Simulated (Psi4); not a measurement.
## C₄H₈: energy and gradient calculation

C₄H₈, SMILES CC1CC1, computed with wB97X/def2-SVP, RKS (Psi4 1.11).

The geometry comes from this level: PBE0-D4/def2-TZVP.

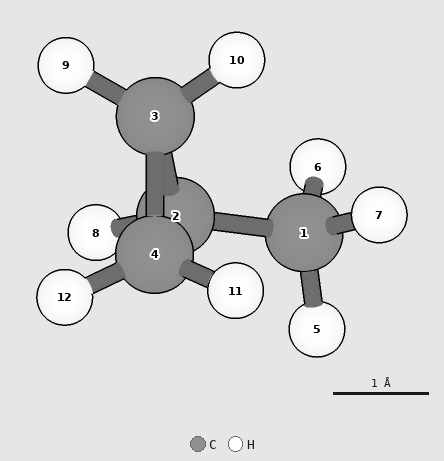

**Figure 1.** The structure as given in the input (ball-and-stick view, seen at a tilt; atoms are numbered from 1 in the order of the input).

### Key numbers

- outcome: converged
- total energy: −157.059760 hartree
- basis functions: 96
- largest force: 0.391 eV/Å
- HOMO: −10.31 eV
- LUMO: 4.28 eV
- dipole moment: 0.15 D
- hardware: 1 thread of Intel Xeon (Granite Rapids), 64 GiB of memory available, shared host
- wall time: 29 s
- peak memory: 0.89 GiB

### Input (c4h8.py)
```python
import psi4

psi4.set_memory(1600000000)
psi4.set_num_threads(1)
psi4.set_output_file('output.dat', False)

mol = psi4.geometry("""
0 1
C     -1.75763427     1.95813421    -0.83223539
C     -0.76137066    -0.25416816     0.63816051
C      1.97608661    -0.36963043     1.34283938
C      0.93635929    -2.13898100    -0.61434996
H     -3.45706497     1.45433323    -1.89501736
H     -2.23176655     3.53926806     0.41120440
H     -0.34789858     2.62804212    -2.18679107
H     -2.06376990    -1.02290875     2.02484154
H      2.48952520    -1.14044972     3.16774790
H      3.18059804     1.15821314     0.70222223
H      1.44205001    -1.79996413    -2.57021650
H      0.74058367    -4.11601247    -0.12415501
units au
symmetry c1
""")

psi4.set_options({
    'basis': 'def2-SVP',
    'puream': True,
    'e_convergence': 1e-09,
    'd_convergence': 1e-08,
    'scf_type': 'pk',
    'dft_radial_points': 99,
    'dft_spherical_points': 590,
})

e_tot = psi4.gradient("WB97X", molecule=mol)
print('gradient / Eh bohr^-1')
print(e_tot.np.round(6))
```

Launch command:
```bash
python c4h8.py
```

### Output
```
Psi4 1.11 release

gradient() will perform analytic gradient computation.

   => Loading Basis Set <=

    Name: DEF2-SVP
    Role: ORBITAL
    Keyword: BASIS

         ---------------------------------------------------------
                                   SCF
                              RKS Reference
                        1 Threads,   1525 MiB Core
         ---------------------------------------------------------

  ==> Geometry <==

    Molecular point group: c1
    Full point group: C1

    Geometry (in Bohr), charge = 0, multiplicity = 1:

       Center              X                  Y                   Z               Mass
    ------------   -----------------  -----------------  -----------------  -----------------
         C           -1.837395286111     2.117772568472    -0.938172887284    12.000000000000
         C           -0.841131676111    -0.094529801528     0.532223012716    12.000000000000
         C            1.896325593889    -0.209992071528     1.236901882716    12.000000000000
         C            0.856598273889    -1.979342641528    -0.720287457284    12.000000000000
         H           -3.536825986111     1.613971588472    -2.000954857284     1.007825032230
         H           -2.311527566111     3.698906418472     0.305266902716     1.007825032230
         H           -0.427659596111     2.787680478472    -2.292728567284     1.007825032230
         H           -2.143530916111    -0.863270391528     1.918904042716     1.007825032230
         H            2.409764183889    -0.980811361528     3.061810402716     1.007825032230
         H            3.100837023889     1.317851498472     0.596284732716     1.007825032230
         H            1.362288993889    -1.640325771528    -2.676153997284     1.007825032230
         H            0.660822653889    -3.956374111528    -0.230092507284     1.007825032230

  Running in c1 symmetry.

  Rotational constants: A =      0.52558  B =      0.21394  C =      0.18801 [cm^-1]
  Rotational constants: A =  15756.50624  B =   6413.84361  C =   5636.48135 [MHz]
  Nuclear repulsion =  124.789240615485838

  Charge       = 0
  Multiplicity = 1
  Electrons    = 32
  Nalpha       = 16
  Nbeta        = 16

  ==> Algorithm <==

  SCF Algorithm Type is PK.
  DIIS enabled.
  MOM disabled.
  Fractional occupation disabled.
  Guess Type is SAD.
  Energy threshold   = 1.00e-09
  Density threshold  = 1.00e-08
  Integral threshold = 1.00e-12

  ==> Primary Basis <==

  Basis Set: DEF2-SVP
    Blend: DEF2-SVP
    Number of shells: 48
    Number of basis functions: 96
    Number of Cartesian functions: 100
    Spherical Harmonics?: true
    Max angular momentum: 2

  ==> DFT Potential <==

   => LibXC <=

    Version 7.1.2

   => Composite Functional: WB97X <=

    wB97X Hyb-GGA Exchange-Correlation Functional

    Deriv               =              1
    GGA                 =           TRUE
    Meta                =          FALSE

    Exchange Hybrid     =           TRUE
    MP2 Hybrid          =          FALSE

   => Exchange-Correlation Functionals <=

    1.0000   wB97X range-separated functional

   => Exact (HF) Exchange <=

    0.8423            HF,LR [omega = 0.3000]
    0.1577               HF

   => LibXC Density Thresholds  <==

    XC_HYB_GGA_XC_WB97X:  1.00E-14

   => Molecular Quadrature <=

    Radial Scheme          =       TREUTLER
    Pruning Scheme         =           NONE
    Nuclear Scheme         =       TREUTLER

    Blocking Scheme        =         OCTREE
    BS radius alpha        =              1
    Pruning alpha          =              1
    Radial Points          =             99
    Spherical Points       =            590
    Total Points           =         655363
    Total Blocks           =           4613
    Max Points             =            256
    Max Functions          =             96
    Weights Tolerance      =       1.00E-15

  ==> Integral Setup <==

  Using in-core PK algorithm.
   Calculation information:
      Number of atoms:                  12
      Number of AO shells:              48
      Number of primitives:             88
      Number of atomic orbitals:       100
      Number of basis functions:        96

      Integral cutoff                 1.00e-12
      Number of threads:                 1

  Performing in-core PK
  Using 32524488 doubles for integral storage.
  We computed 680933 shell quartets total.
  Whereas there are 692076 unique shell quartets.

  Computing range-separated integrals for PK
  We computed 680933 wK shell quartets total.
  Whereas there are 692076 wK unique shell quartets.

  ==> DiskJK: Disk-Based J/K Matrices <==

    J tasked:                  Yes
    K tasked:                  Yes
    wK tasked:                 Yes
    Omega:               3.000E-01
    Memory [MiB]:              648
    Schwarz Cutoff:          1E-12

  Cached 25.0% of DFT collocation blocks in 0.389 [GiB].

  Minimum eigenvalue in the overlap matrix is 1.8474902257E-03.
  Reciprocal condition number of the overlap matrix is 2.7646963109E-04.
    Using symmetric orthogonalization.

  ==> Pre-Iterations <==

  SCF Guess: Superposition of Atomic Densities via on-the-fly atomic UHF (no occupation information).

   -------------------------
    Irrep   Nso     Nmo
   -------------------------
     A         96      96
   -------------------------
    Total      96      96
   -------------------------

  ==> Iterations <==

                        Total Energy        Delta E     RMS |[F,P]|

   @RKS iter SAD:  -156.71576792282019   -1.56716e+02   0.00000e+00
   @RKS iter   1:  -156.88602921135734   -1.70261e-01   5.72003e-03 DIIS/ADIIS
   @RKS iter   2:  -156.98001305948159   -9.39838e-02   4.11164e-03 DIIS/ADIIS
   @RKS iter   3:  -157.05916608273884   -7.91530e-02   3.01523e-04 DIIS/ADIIS
   @RKS iter   4:  -157.05966534923516   -4.99266e-04   1.33471e-04 DIIS/ADIIS
   @RKS iter   5:  -157.05975589219858   -9.05430e-05   2.80443e-05 DIIS
   @RKS iter   6:  -157.05975986635610   -3.97416e-06   4.78985e-06 DIIS
   @RKS iter   7:  -157.05976002075511   -1.54399e-07   1.72831e-06 DIIS
   @RKS iter   8:  -157.05976003751690   -1.67618e-08   5.00900e-07 DIIS
   @RKS iter   9:  -157.05976003891234   -1.39545e-09   6.86878e-08 DIIS
   @RKS iter  10:  -157.05976003895793   -4.55884e-11   1.33661e-08 DIIS
   @RKS iter  11:  -157.05976003896089   -2.95586e-12   2.45618e-09 DIIS
  Energy and wave function converged.

  ==> Post-Iterations <==

   Electrons on quadrature grid:
      Ntotal   =   32.0000016444 ; deviation = 1.644e-06

    Orbital Energies [Eh]
    ---------------------

    Doubly Occupied:

       1A    -10.271093     2A    -10.264226     3A    -10.264124
       4A    -10.260129     5A     -0.986296     6A     -0.830896
       7A     -0.712489     8A     -0.680876     9A     -0.607040
      10A     -0.562392    11A     -0.517193    12A     -0.495087
      13A     -0.462193    14A     -0.452256    15A     -0.390204
      16A     -0.378737

    Virtual:

      17A      0.157302    18A      0.169801    19A      0.195765
      20A      0.212293    21A      0.224558    22A      0.240911
      23A      0.243864    24A      0.257295    25A      0.280005
      26A      0.332765    27A      0.354429    28A      0.397272
      29A      0.482163    30A      0.515406    31A      0.528678
      32A      0.572269    33A      0.601168    34A      0.622411
      35A      0.697233    36A      0.714158    37A      0.721964
      38A      0.758592    39A      0.758915    40A      0.762969
      41A      0.794990    42A      0.795321    43A      0.798598
      44A      0.808873    45A      0.813599    46A      0.822046
      47A      0.827928    48A      0.851937    49A      0.917152
      50A      0.963972    51A      1.027678    52A      1.038092
      53A      1.345940    54A      1.423455    55A      1.428212
      56A      1.568245    57A      1.628200    58A      1.636710
      59A      1.659282    60A      1.724100    61A      1.733239
      62A      1.790807    63A      1.828958    64A      1.850306
      65A      1.880727    66A      1.898938    67A      1.901155
      68A      1.909702    69A      1.935316    70A      1.990270
      71A      2.005460    72A      2.037236    73A      2.102267
      74A      2.142648    75A      2.210771    76A      2.218680
      77A      2.290828    78A      2.337784    79A      2.372993
      80A      2.414698    81A      2.417198    82A      2.555931
      83A      2.578141    84A      2.621565    85A      2.703319
      86A      2.745570    87A      2.765990    88A      2.843244
      89A      2.918601    90A      2.952384    91A      3.060865
      92A      3.073195    93A      3.096327    94A      3.117157
      95A      3.226507    96A      3.250027

    Final Occupation by Irrep:
              A
    DOCC [    16 ]
    NA   [    16 ]
    NB   [    16 ]

  @RKS Final Energy:  -157.05976003896089

   => Energetics <=

    Nuclear Repulsion Energy =            124.7892406154858378
    One-Electron Energy =                -456.4307402270615057
    Two-Electron Energy =                 191.3223027184307057
    DFT Exchange-Correlation Energy =     -16.7405631458159228
    Empirical Dispersion Energy =           0.0000000000000000
    VV10 Nonlocal Energy =                  0.0000000000000000
    Total Energy =                       -157.0597600389608886

Computation Completed

Properties will be evaluated at   0.000000,   0.000000,   0.000000 [a0]

Properties computed using the SCF density matrix

 Multipole Moments:

 ------------------------------------------------------------------------------------
     Multipole            Electronic (a.u.)      Nuclear  (a.u.)        Total (a.u.)
 ------------------------------------------------------------------------------------

 L = 1.  Multiply by 2.5417464519 to convert [e a0] to [Debye]
 Dipole X            :          0.3870455           -0.4394498           -0.0524043
 Dipole Y            :         -0.9597937            0.9810767            0.0212830
 Dipole Z            :          0.6622467           -0.6536765            0.0085701
 Magnitude           :                                                    0.0572068

 ------------------------------------------------------------------------------------

	total time  =         21 seconds =       0.35 minutes

         ------------------------------------------------------------
                                   SCF GRAD
         ------------------------------------------------------------

  ==> Geometry <==

    Molecular point group: c1
    Full point group: C1

    Geometry (in Bohr), charge = 0, multiplicity = 1:

       Center              X                  Y                   Z               Mass
    ------------   -----------------  -----------------  -----------------  -----------------
         C           -1.837395286111     2.117772568472    -0.938172887284    12.000000000000
         C           -0.841131676111    -0.094529801528     0.532223012716    12.000000000000
         C            1.896325593889    -0.209992071528     1.236901882716    12.000000000000
         C            0.856598273889    -1.979342641528    -0.720287457284    12.000000000000
         H           -3.536825986111     1.613971588472    -2.000954857284     1.007825032230
         H           -2.311527566111     3.698906418472     0.305266902716     1.007825032230
         H           -0.427659596111     2.787680478472    -2.292728567284     1.007825032230
         H           -2.143530916111    -0.863270391528     1.918904042716     1.007825032230
         H            2.409764183889    -0.980811361528     3.061810402716     1.007825032230
         H            3.100837023889     1.317851498472     0.596284732716     1.007825032230
         H            1.362288993889    -1.640325771528    -2.676153997284     1.007825032230
         H            0.660822653889    -3.956374111528    -0.230092507284     1.007825032230

  Nuclear repulsion =  124.789240615485838

  ==> Basis Set <==

  Basis Set: DEF2-SVP
    Blend: DEF2-SVP
    Number of shells: 48
    Number of basis functions: 96
    Number of Cartesian functions: 100
    Spherical Harmonics?: true
    Max angular momentum: 2

  ==> DirectJKGrad: Integral-Direct SCF Gradients <==

    Gradient:                    1
    J tasked:                  Yes
    K tasked:                  Yes
    wK tasked:                 Yes
    Omega:               3.000E-01
    Integrals threads:           1
    Schwarz Cutoff:          1E-12

  ==> DFT Potential <==

   => LibXC <=

    Version 7.1.2

   => Composite Functional: WB97X <=

    wB97X Hyb-GGA Exchange-Correlation Functional

    Deriv               =              1
    GGA                 =           TRUE
    Meta                =          FALSE

    Exchange Hybrid     =           TRUE
    MP2 Hybrid          =          FALSE

   => Exchange-Correlation Functionals <=

    1.0000   wB97X range-separated functional

   => Exact (HF) Exchange <=

    0.8423            HF,LR [omega = 0.3000]
    0.1577               HF

   => LibXC Density Thresholds  <==

    XC_HYB_GGA_XC_WB97X:  1.00E-14

   => Molecular Quadrature <=

    Radial Scheme          =       TREUTLER
    Pruning Scheme         =           NONE
    Nuclear Scheme         =       TREUTLER

    Blocking Scheme        =         OCTREE
    BS radius alpha        =              1
    Pruning alpha          =              1
    Radial Points          =             99
    Spherical Points       =            590
    Total Points           =         655363
    Total Blocks           =           4613
    Max Points             =            256
    Max Functions          =             96
    Weights Tolerance      =       1.00E-15

  -Total Gradient:
     Atom            X                  Y                   Z
    ------   -----------------  -----------------  -----------------
       1        0.000287741620     0.000761530893    -0.000774678346
       2       -0.003377233714    -0.000161899920     0.001918375794
       3        0.003717173375     0.002267651666     0.002867004001
       4        0.000233449047    -0.003758798970    -0.003605485505
       5        0.004493915350     0.001180016351     0.002827420693
       6        0.001321454638    -0.004250738037    -0.003190118955
       7       -0.003705670035    -0.001994179184     0.003774155103
       8        0.004725330004     0.002587379585    -0.004855041412
       9       -0.001936022356     0.002620623382    -0.006714374559
      10       -0.004644288131    -0.005624077946     0.002125274362
      11       -0.001895143036    -0.000946122323     0.007246945704
      12        0.000783617118     0.007319221717    -0.001622322058

	total time  =          7 seconds =       0.12 minutes
```

### Standard output
```
gradient / Eh bohr^-1
[[ 0.000288  0.000762 -0.000775]
 [-0.003377 -0.000162  0.001918]
 [ 0.003717  0.002268  0.002867]
 [ 0.000233 -0.003759 -0.003605]
 [ 0.004494  0.00118   0.002827]
 [ 0.001321 -0.004251 -0.00319 ]
 [-0.003706 -0.001994  0.003774]
 [ 0.004725  0.002587 -0.004855]
 [-0.001936  0.002621 -0.006714]
 [-0.004644 -0.005624  0.002125]
 [-0.001895 -0.000946  0.007247]
 [ 0.000784  0.007319 -0.001622]]
```

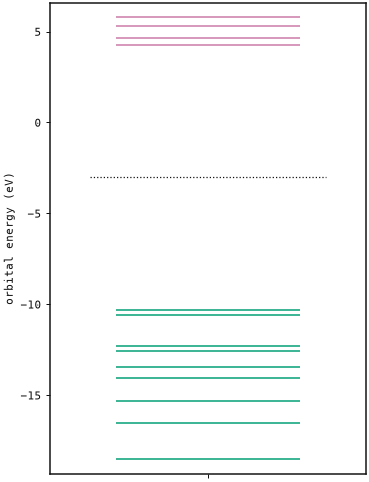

**Figure 2.** Orbital energies near the frontier; the dotted line parts filled from empty levels, and levels within 0.02 eV of each other stand side by side. Highest filled −10.31 eV, lowest empty 4.28 eV, 14.59 eV apart.
